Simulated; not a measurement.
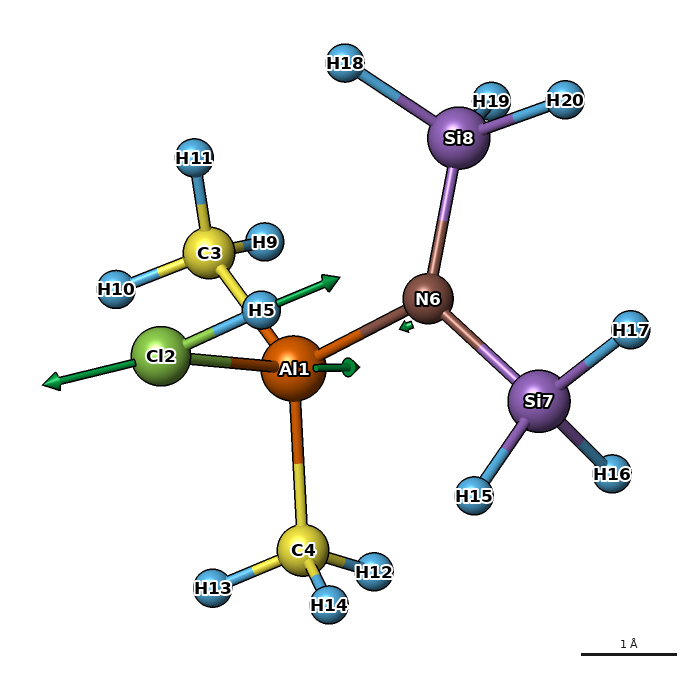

Arrows show the forces on the atoms, 0.7 Å of arrow for 1 eV/Å; forces under a tenth of the largest aren't drawn. Level of theory: PBE0-D4/def2-SVP.

On which atom is the force largest, and how large is it?

Answer. On Cl2: 1.51 eV/Å.

Which bond do the forces act along most?

Answer. Cl2–H5, now 1.274 Å: the forces push its atoms apart, so a first step downhill lengthens it.

Cost: the PBE0-D4/def2-SVP run behind this (20 atoms in its input) needed 3.9 min of wall time on one NVIDIA H100 GPU, with 5 threads of AMD EPYC 7R13. The host and GPU were shared, and the program was a development build.
